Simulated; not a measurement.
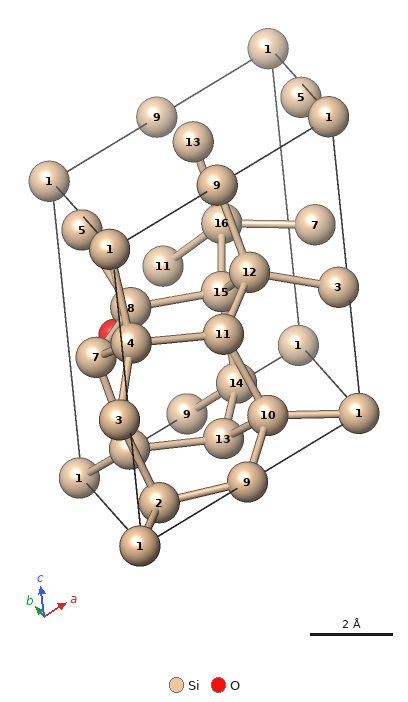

The structure as given in the input (ball-and-stick view of the cell of the calculation, seen slightly off an axis; atoms are numbered from 1 in the order of the input). Near neighbours in the crystal (not all of them lie inside the picture): Si has 4 Si at 2.23 to 2.52 Å; Si has 1 O at 1.59 to 1.72 Å and 3 Si at 2.27 to 2.42 Å; O has 2 Si at 1.59 to 1.72 Å.

Molecular dynamics, with input and output: Si16O (part 1 of 5)

System: Si16O (defect cell, 17 atoms in the cell).
Method: DFT PBEsol, scalar-relativistic, plane waves, PAW, PAW set soft_1, spin-polarised.

It belongs to a series of runs on one base structure; here: dynamics from the last frame of the run before. Figures and captions count atoms from 1; the log counts them from 0 in places.

**Input**
```yaml
crystal:
  lattice:
    - [0.0, 5.43, 5.43]
    - [5.43, 0.0, 5.43]
    - [5.43, 5.43, 0.0]
  atoms:
    - { symbol: Si, position: [-0.01465237, -0.01758578, 0.01008645] }
    - { symbol: Si, position: [0.13137349, 0.17162643, 0.04752684] }
    - { symbol: Si, position: [-0.03352975, 0.0407133, 0.43028559] }
    - { symbol: Si, position: [0.06652641, 0.11103951, 0.62828482] }
    - { symbol: Si, position: [0.00290445, 0.53913143, -0.06004302] }
    - { symbol: Si, position: [0.12453319, 0.59634552, 0.13359744] }
    - { symbol: Si, position: [-0.00988734, 0.46047531, 0.53428315] }
    - { symbol: Si, position: [0.18367462, 0.56088519, 0.59221679] }
    - { symbol: Si, position: [0.48634402, 0.02565619, -0.0076429] }
    - { symbol: Si, position: [0.62468463, 0.1194307, 0.13314394] }
    - { symbol: Si, position: [0.44649066, 0.02008795, 0.50924397] }
    - { symbol: Si, position: [0.60770253, 0.11458362, 0.62417937] }
    - { symbol: Si, position: [0.51033836, 0.49561006, 0.02011127] }
    - { symbol: Si, position: [0.6241969, 0.64038639, 0.12278536] }
    - { symbol: Si, position: [0.56080235, 0.47379711, 0.49775159] }
    - { symbol: Si, position: [0.63058234, 0.63979016, 0.65860091] }
    - { symbol: O, position: [0.16203697, 0.82479224, 0.45040163], spin: 1.0 }
magnetization:
  spin_polarized: true
basis:
  ecutwfc: 420.0
kpoints:
  mp_grid: { grid: [2, 2, 2] }
hamiltonian:
  xc: pbesol
  pseudopotentials: { kind: paw, paw: { folder: soft_1 } }
scf:
  occupations: { method: fermi_dirac, width: 0.05 }
  lower_state_search: "off"
md:
  timestep: 1
  n_steps: 70
  ensemble: nvt_langevin
  temperature: 1260.0
  initial_velocities: maxwell_boltzmann
  seed: 438201
  friction: 0.01
```

Machine: 1 thread of Intel Xeon @ 2.50GHz (Skylake/Cascade Lake), 12 GiB of memory available, shared host.

Launch command:
```bash
dft run input.yaml --threads 1 --pin off --max-ram 3072MiB --backend cpu --events-out ev --progress --plain --runs-dir out
```

**What the program printed**
```
Warning: md: disabling space-group detection — thermal motion breaks the input geometry's symmetry, so no spatial operation reduces the k-mesh or symmetrises the density; time reversal is kept, so that k and −k are solved as one point where they differ and the mesh holds both, and exact exchange and, on two spinor components, a DFT+U term hold to it where the run has them: on two components no moment then forms, and a state that bears one, which a typed moment (crystal.atoms[].spin; refused beside efield: under a hybrid functional) reaches, can lie lower, under hf by electronvolts; crystal.symmetry.detect: false (a key that needs symmetry detection or time reversal refuses this as the deck is read) with time_reversal: false beside it drops time reversal too
Warning: [file] the record states the generating functional pbe (its physics header spells it `PBE`), which answers neither for hamiltonian.xc's functional nor for the pbesol family's — results may be inconsistent (PPs are generated against a specific XC)
Warning: [file] the record states the generating functional pbe (its physics header spells it `PBE`), which answers neither for hamiltonian.xc's functional nor for the pbesol family's — results may be inconsistent (PPs are generated against a specific XC)
Engine: dft, x86_64-unknown-linux-gnu
Pseudopotentials: kind: paw
Pseudopotential: Si, paw, valence charge 4, recommended cutoff 420 eV (normal), [file]
Pseudopotential: O, paw, valence charge 6, recommended cutoff 420 eV (normal), [file]
Functional definition: PBEsol
  exchange = pbesol_x
  correlation = pbesol_c
Crystal: 17 atoms, lattice volume = 320.206 Å³
Basis set: ecut = 420 eV, 6231 PW (Γ), exchange–correlation on 108×108×108 points (8 copies of the dense FFT grid, shifted against one another)
Bands: 53, of which v1, the nominal top of the filled ones, is band 35 counted from 1 (34 counted from 0)
Symmetry: 1 space group operations
k-points: 8
Non-local potential: Si, projectors of the file, l = 0: 2, l = 1: 2, l = 2: 1
Non-local potential: O, projectors of the file, l = 0: 2, l = 1: 2, l = 2: 1
PAW form: soft (Blöchl's): semilocal exchange-correlation on the pseudo side does not see the compensation charge
PAW frozen core: Si, regenerated for the run's functional, and the local potential with it (the file was generated under x = pbe(κ = 0.804, μ = 0.2195149727645171), c = pbe(β = 0.06672455060314922))
PAW frozen core: O, regenerated for the run's functional, and the local potential with it (the file was generated under x = pbe(κ = 0.804, μ = 0.2195149727645171), c = pbe(β = 0.06672455060314922))
PAW one-centre angular grid: Si, 110 points (default); XC on 64 Gauss nodes
PAW one-centre angular grid: O, 110 points (default); XC on 64 Gauss nodes
Initial density: superposition of atomic densities (chi_scale 0.1, normalization cell, long waves kept (reshape's long-wave potential 0.45 eV rms))
Starting moments: Σ|m| = 1 μB on 1 of 17 sites
Initial wavefunctions: pseudopotential atomic-orbital guess
Functional: x = pbesol(κ = 0.804, μ = 0.12345679012345678), c = pbesol(β = 0.046)
SCF iter   1: F=—  HF=-10506.387220 eV  |F-HF|=—  |Δ(HF+E_count)|=         —  Δρ=4.10e-2 (↑4.10e-2 ↓2.90e-2)  dr2=2.60e1  dr2_m=2.77e-1  M=0.386 μB ∫|m|=0.629 μB  β_m=0.30  ethr=3.10e-3  ⟨swp⟩=9.5  Hψ=5075  notcnv=0  defer=28
preconditioner: auto → Kerker (q_TF=auto, 2.118 Å⁻¹)  [metal: Δε(μ)=0.008 eV  Ē_g=8.120 eV  σ=0.050 eV  W_gap=0.04  n_scr=58 (ndim 8)  ℏωp=17.2 eV  f_vac=0.000  D(μ)=4.54/eV (n_scr^D=14)]
spin=Collinear: Kerker preconditioning applied to the charge; magnetization (m = ρ↑ − ρ↓) channel mixes plain (no charge-response kernel on spin).
SCF iter   2: F=—  HF=-10503.743797 eV  |F-HF|=—  |Δ(HF+E_count)|=    2.64e0  Δρ=2.31e-2 (↑2.21e-2 ↓2.31e-2)  dr2=7.63e0  dr2_m=3.70e-1  M=0.055 μB ∫|m|=0.289 μB  β_m=0.30  ethr=3.10e-3  ⟨swp⟩=3.1  Hψ=1815  notcnv=0  defer=124
SCF iter   3: F=—  HF=-10502.626221 eV  |F-HF|=—  |Δ(HF+E_count)|=    1.12e0  Δρ=1.57e-2 (↑1.51e-2 ↓1.57e-2)  dr2=3.56e0  dr2_m=2.33e-1  M=0.021 μB ∫|m|=0.219 μB  β_m=0.30  ethr=3.10e-3  ⟨swp⟩=2.9  Hψ=1149  notcnv=0  defer=121
SCF iter   4: F=—  HF=-10501.686612 eV  |F-HF|=—  |Δ(HF+E_count)|=   9.40e-1  Δρ=8.41e-3 (↑8.41e-3 ↓7.27e-3)  dr2=2.30e-1  dr2_m=1.47e-1  M=0.004 μB ∫|m|=0.154 μB  β_m=0.30  ethr=3.10e-3  ⟨swp⟩=3.6  Hψ=1736  notcnv=0  defer=127
SCF iter   5: F=—  HF=-10501.698618 eV  |F-HF|=—  |Δ(HF+E_count)|=   1.20e-2  Δρ=5.99e-3 (↑5.68e-3 ↓5.99e-3)  dr2=1.21e-1  dr2_m=8.54e-2  M=0.002 μB ∫|m|=0.119 μB  β_m=0.30  ethr=3.28e-4  ⟨swp⟩=1.8  Hψ=1094  notcnv=0  defer=140
SCF iter   6: F=—  HF=-10501.701017 eV  |F-HF|=—  |Δ(HF+E_count)|=   2.40e-3  Δρ=4.52e-3 (↑3.88e-3 ↓4.52e-3)  dr2=1.03e-2  dr2_m=5.02e-2  M=0.000 μB ∫|m|=0.091 μB  β_m=0.30  ethr=1.72e-4  ⟨swp⟩=3.1  Hψ=1225  notcnv=0  defer=141
SCF iter   7: F=—  HF=-10501.708701 eV  |F-HF|=—  |Δ(HF+E_count)|=   7.68e-3  Δρ=3.20e-3 (↑3.20e-3 ↓3.13e-3)  dr2=3.99e-3  dr2_m=2.90e-2  M=0.000 μB ∫|m|=0.073 μB  β_m=0.30  ethr=1.47e-5  ⟨swp⟩=1.9  Hψ=1183  notcnv=0  defer=141
SCF iter   8: F=—  HF=-10501.713770 eV  |F-HF|=—  |Δ(HF+E_count)|=   5.07e-3  Δρ=2.57e-3 (↑2.57e-3 ↓2.26e-3)  dr2=8.28e-4  dr2_m=1.71e-2  M=0.000 μB ∫|m|=0.057 μB  β_m=0.30  ethr=5.71e-6  ⟨swp⟩=2.0  Hψ=1160  notcnv=0  defer=141
Mixer restart at iter 8: flushing history
spin-set hold released at iteration 8 (site moments contracting): the magnetisation degrees of freedom join the quasi-Newton model from the next iteration; the mixer history was flushed
SCF iter   9: F=—  HF=-10501.716705 eV  |F-HF|=—  |Δ(HF+E_count)|=   2.94e-3  Δρ=1.90e-3 (↑1.90e-3 ↓1.80e-3)  dr2=4.03e-4  dr2_m=1.00e-2  M=0.000 μB ∫|m|=0.045 μB  β_m=0.65  ethr=1.18e-6  ⟨swp⟩=2.0  Hψ=1089  notcnv=0  defer=141
SCF iter  10: F=—  HF=-10501.721001 eV  |F-HF|=—  |Δ(HF+E_count)|=   4.30e-3  Δρ=2.47e-4 (↑2.47e-4 ↓8.22e-5)  dr2=2.68e-4  dr2_m=3.32e-5  M=-0.000 μB ∫|m|=0.005 μB  β_m=0.58  ethr=5.76e-7  ⟨swp⟩=3.0  Hψ=1731  notcnv=0  defer=141
SCF iter  11: F=—  HF=-10501.720971 eV  |F-HF|=—  |Δ(HF+E_count)|=   2.99e-5  Δρ=6.34e-5 (↑5.14e-5 ↓6.34e-5)  dr2=2.77e-5  dr2_m=8.24e-6  M=-0.000 μB ∫|m|=0.003 μB  β_m=0.79  ethr=3.83e-7  ⟨swp⟩=2.0  Hψ=1283  notcnv=0  defer=143
SCF iter  12: F=—  HF=-10501.720962 eV  |F-HF|=—  |Δ(HF+E_count)|=   8.68e-6  Δρ=1.63e-5 (↑1.63e-5 ↓1.57e-5)  dr2=8.88e-6  dr2_m=2.53e-7  M=-0.000 μB ∫|m|=0.001 μB  β_m=0.90  ethr=3.95e-8  ⟨swp⟩=2.1  Hψ=1215  notcnv=0  defer=143
SCF iter  13: F=—  HF=-10501.720962 eV  |F-HF|=—  |Δ(HF+E_count)|=   5.09e-7  Δρ=6.64e-6 (↑6.64e-6 ↓5.67e-6)  dr2=9.13e-7  dr2_m=7.01e-8  M=0.000 μB ∫|m|=0.000 μB  β_m=0.95  ethr=1.27e-8  ⟨swp⟩=2.0  Hψ=1142  notcnv=0  defer=143
iter 14 did not close the SCF: its close was put off for a magnetic moment that had not settled (scf_convergence_deferred on its scf_iter line)
SCF iter  14: F=-10501.720962 eV  HF=-10501.720962 eV  |F-HF|=7.00e-10  |Δ(HF+E_count)|=   6.73e-8  Δρ=7.15e-7 (↑5.60e-7 ↓7.15e-7)  dr2=4.33e-9  dr2_m=6.70e-10  M=-0.000 μB ∫|m|=0.000 μB  β_m=0.97  ethr=1.43e-10  ⟨swp⟩=3.0  Hψ=3101  notcnv=0
SCF iter  15: F=-10501.720962 eV  HF=-10501.720962 eV  |F-HF|=2.55e-11  |Δ(HF+E_count)|=   1.20e-9  Δρ=1.61e-7 (↑1.54e-7 ↓1.61e-7)  dr2=5.05e-10  dr2_m=1.73e-11  M=0.000 μB ∫|m|=0.000 μB  ethr=6.18e-12  ⟨swp⟩=1.0  Hψ=2178  notcnv=0
WARN: the starting moments were not kept: the SCF closed with an absolute magnetisation of 1.0e-5 μB, where they sum to 1 μB in size (1 site). That is at most 0.1 of that sum. Measured as dr2_m measures the in/out step, that magnetisation stands 2.8e-12 eV from none, at or under the dr2_threshold of 1.0e-7 eV: it is no larger than a step whose dr2_m would equal this threshold. The system may hold no moment; this SCF shows only that its start led to no more than that. To try another start: raise the starting moments (crystal.atoms[].spin, magnetization.per_species, magnetization.initial_magnetization, or on a non-collinear deck that types none of these the spinor_matrix: blocks that start its atoms; where the total moment is fixed, keep their sum and leave initial_magnetization as it is; typed ones take the place of any that the run laid by itself, positive ones on a crystal's lanthanoids without a Hubbard term where scf.initial_density.shell_occupations: [] is typed) or, if the notice of its spin-set hold's release reads "site moments contracting" or "site moments show no strong build", lengthen the hold (scf.mixing.spin_hold: { on: { confirm: 4 } }). Each may lead to a state that holds a moment. A second SCF, from the converged charge density, with the starting moments and any scf.initial_density.shell_occupations laid on it anew, would have followed, and was not run: the deck does not ask for one (magnetization.retry_lost_moments is false, the default). To let it run, set magnetization.retry_lost_moments: true and run the deck again, where that key's refused combinations let it; where memory then withholds it, that run's warning says so.
SCF 1 converged in 15 iterations: F = -10501.720962 eV  dr2 = 5.05e-10
  greatest PAW one-centre occupation: 0.869 electrons in one spin orbital (limit 2), on the O atom at site 16 (counted from 0), in its partial waves of l = 0
md step     0: t =     0.00 fs  T =  1185.9 K  F+E_penalty+E_count = -10501.72096178 eV  E_kin = 2.605882 eV  (15 SCF iters)
Initial density: handed on by an earlier stage of this run
Starting moments: Σ|m| = 1 μB on 1 of 17 sites; this step starts from the density that it was given
Initial wavefunctions: those handed on with the density
iter 1 solved again at ethr=7.29e-6 eV; its pass at ethr=3.10e-3 eV (dr2=5.11e-3 eV) is discarded
SCF iter   1: F=—  HF=-10501.727465 eV  |F-HF|=—  |Δ(HF+E_count)|=         —  Δρ=6.90e-4 (↑6.30e-4 ↓6.90e-4)  dr2=6.84e-3  dr2_m=3.04e-4  M=-0.000 μB ∫|m|=0.003 μB  β_m=0.30  ethr=7.29e-6  ⟨swp⟩=4.2  Hψ=4541  notcnv=0
preconditioner: auto → Resta (q_TF=auto, 2.118 Å⁻¹)  ε∞=5.6  [insulator: Δε(μ)=0.448 eV  Ē_g=8.019 eV  σ=0.050 eV  W_gap=0.98  n_scr=58 (ndim 8)  ℏωp=17.1 eV  f_vac=0.000  D(μ)=0.14/eV (n_scr^D=0)  ε∞_Penn≈5.6]
spin=Collinear: Resta preconditioning applied to the charge; magnetization (m = ρ↑ − ρ↓) channel mixes plain (no charge-response kernel on spin).
SCF iter   2: F=—  HF=-10501.726513 eV  |F-HF|=—  |Δ(HF+E_count)|=   9.52e-4  Δρ=4.79e-4 (↑4.41e-4 ↓4.79e-4)  dr2=2.67e-3  dr2_m=1.65e-4  M=-0.000 μB ∫|m|=0.002 μB  β_m=0.58  ethr=7.29e-6  ⟨swp⟩=1.0  Hψ=848  notcnv=0
SCF iter   3: F=—  HF=-10501.726002 eV  |F-HF|=—  |Δ(HF+E_count)|=   5.12e-4  Δρ=7.61e-5 (↑7.53e-5 ↓7.61e-5)  dr2=5.43e-5  dr2_m=5.99e-6  M=-0.000 μB ∫|m|=0.001 μB  β_m=0.75  ethr=3.82e-6  ⟨swp⟩=2.2  Hψ=1186  notcnv=0
[...]
the starting moments were not kept: the SCF closed with an absolute magnetisation of 1.4e-6 μB, where they sum to 1 μB in size (1 site). That is at most 0.1 of that sum. Measured as dr2_m measures the in/out step, that magnetisation stands 2.8e-13 eV from none, at or under the dr2_threshold of 1.0e-7 eV: it is no larger than a step whose dr2_m would equal this threshold.
md step     1: t =     1.00 fs  T =  1221.9 K  F+E_penalty+E_count = -10501.72597287 eV  E_kin = 2.684992 eV  (7 SCF iters)
[... from here on the SCF iterations and repeated set-up lines of each step are left out, up to the last step ...]
md step     2: t =     2.00 fs  T =  1216.2 K  F+E_penalty+E_count = -10501.71914701 eV  E_kin = 2.672535 eV  (8 SCF iters)
md step     3: t =     3.00 fs  T =  1215.1 K  F+E_penalty+E_count = -10501.70646880 eV  E_kin = 2.670015 eV  (7 SCF iters)
md step     4: t =     4.00 fs  T =  1232.4 K  F+E_penalty+E_count = -10501.69813595 eV  E_kin = 2.708089 eV  (7 SCF iters)
md step     5: t =     5.00 fs  T =  1216.3 K  F+E_penalty+E_count = -10501.69274344 eV  E_kin = 2.672784 eV  (7 SCF iters)
md step     6: t =     6.00 fs  T =  1154.3 K  F+E_penalty+E_count = -10501.68615878 eV  E_kin = 2.536548 eV  (7 SCF iters)
md step     7: t =     7.00 fs  T =  1220.4 K  F+E_penalty+E_count = -10501.67351858 eV  E_kin = 2.681686 eV  (7 SCF iters)
md step     8: t =     8.00 fs  T =  1223.1 K  F+E_penalty+E_count = -10501.65130087 eV  E_kin = 2.687613 eV  (8 SCF iters)
md step     9: t =     9.00 fs  T =  1230.7 K  F+E_penalty+E_count = -10501.61123186 eV  E_kin = 2.704333 eV  (7 SCF iters)
md step    10: t =    10.00 fs  T =  1104.4 K  F+E_penalty+E_count = -10501.55258596 eV  E_kin = 2.426779 eV  (7 SCF iters)
md step    11: t =    11.00 fs  T =  1096.2 K  F+E_penalty+E_count = -10501.47869101 eV  E_kin = 2.408786 eV  (7 SCF iters)
md step    12: t =    12.00 fs  T =  1112.9 K  F+E_penalty+E_count = -10501.38670174 eV  E_kin = 2.445600 eV  (7 SCF iters)
md step    13: t =    13.00 fs  T =  1134.4 K  F+E_penalty+E_count = -10501.27795339 eV  E_kin = 2.492664 eV  (7 SCF iters)
md step    14: t =    14.00 fs  T =  1052.4 K  F+E_penalty+E_count = -10501.15894281 eV  E_kin = 2.312594 eV  (7 SCF iters)
md step    15: t =    15.00 fs  T =   994.9 K  F+E_penalty+E_count = -10501.03921638 eV  E_kin = 2.186114 eV  (7 SCF iters)
md step    16: t =    16.00 fs  T =   882.7 K  F+E_penalty+E_count = -10500.93242187 eV  E_kin = 1.939712 eV  (7 SCF iters)
md step    17: t =    17.00 fs  T =   837.4 K  F+E_penalty+E_count = -10500.84633825 eV  E_kin = 1.840042 eV  (7 SCF iters)
md step    18: t =    18.00 fs  T =   848.1 K  F+E_penalty+E_count = -10500.77521160 eV  E_kin = 1.863661 eV  (8 SCF iters)
md step    19: t =    19.00 fs  T =   826.4 K  F+E_penalty+E_count = -10500.71798079 eV  E_kin = 1.815854 eV  (7 SCF iters)
md step    20: t =    20.00 fs  T =   753.0 K  F+E_penalty+E_count = -10500.67664865 eV  E_kin = 1.654697 eV  (7 SCF iters)
md step    21: t =    21.00 fs  T =   680.3 K  F+E_penalty+E_count = -10500.64977705 eV  E_kin = 1.494937 eV  (7 SCF iters)
md step    22: t =    22.00 fs  T =   663.3 K  F+E_penalty+E_count = -10500.63454534 eV  E_kin = 1.457443 eV  (7 SCF iters)
md step    23: t =    23.00 fs  T =   638.0 K  F+E_penalty+E_count = -10500.63134466 eV  E_kin = 1.401967 eV  (7 SCF iters)
md step    24: t =    24.00 fs  T =   699.4 K  F+E_penalty+E_count = -10500.65334624 eV  E_kin = 1.536823 eV  (7 SCF iters)
md step    25: t =    25.00 fs  T =   716.8 K  F+E_penalty+E_count = -10500.70187223 eV  E_kin = 1.575090 eV  (7 SCF iters)
```
